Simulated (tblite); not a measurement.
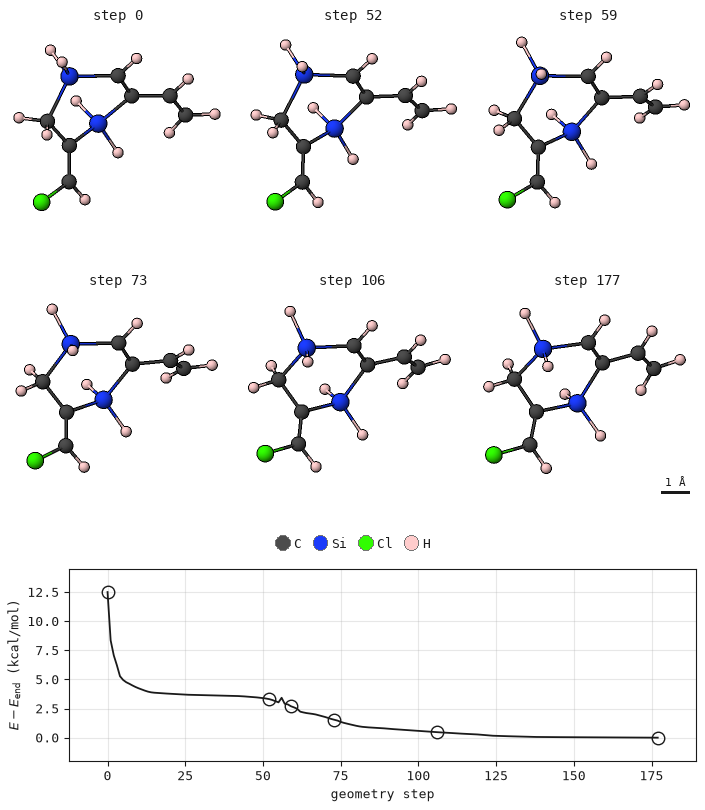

Frames of a relaxation of C$_{7}$H$_{11}$ClSi$_{2}$, marked on the history of the run. A ball-and-stick model, seen at a tilt.

Method: GFN2-xTB geometry optimisation, gas phase in tblite. 

### What happens along the run?

Over 177 geometry steps the energy falls by 12.5 kcal/mol. The atom that moves furthest after the best rigid fit is an H atom (1.61 Å). Largest moves by element: H 1.61 Å, Cl 0.81 Å, Si 0.67 Å, C 0.61 Å. Some distances before and after: Si–Si 3.068 → 3.496 Å, C–Si 1.842 → 1.907 Å, C–Si 1.825 → 1.879 Å, C–Cl 1.766 → 1.735 Å. Among the angles between lasting bonds that change: C–Si–C 115.3° → 106.9°, H–Si–H 103.6° → 110.3°, C–C–Si 115.6° → 122.2°. Among other motions, torsion angles change about C–Si by about 75°, C–Si by about 55°, C–C by about 45°. Cost: 2 s on 1 thread of Arm Neoverse V2 (shared host). From step 0 to 52: an H atom moves most (0.39 Å), energy −9.20 kcal/mol. From step 52 to 59: an H atom moves most (0.43 Å), energy −0.61 kcal/mol. From step 59 to 73: an H atom moves most (0.47 Å), energy −1.16 kcal/mol. From step 73 to 106: an H atom moves most (0.43 Å), energy −1.07 kcal/mol. From step 106 to 177: an H atom moves most (0.43 Å), energy −0.47 kcal/mol.

| step | E − E(0), kcal/mol |
| --- | --- |
| 0 | 0.00 |
| 1 | -4.15 |
| 2 | -5.44 |
| 3 | -6.28 |
| 4 | -7.23 |
| 5 | -7.55 |
| 6 | -7.74 |
| 7 | -7.88 |
| 8 | -8.02 |
| 9 | -8.15 |
| 10 | -8.27 |
| 19 | -8.72 |
| 28 | -8.84 |
| 36 | -8.89 |
| 45 | -8.98 |
| 54 | -9.38 |
| 63 | -10.34 |
| 72 | -10.90 |
| 80 | -11.49 |
| 89 | -11.71 |
| 98 | -11.87 |
| 107 | -12.05 |
| 115 | -12.18 |
| 124 | -12.34 |
| 133 | -12.42 |
| 142 | -12.46 |
| 151 | -12.47 |
| 159 | -12.49 |
| 168 | -12.50 |
| 177 | -12.51 |
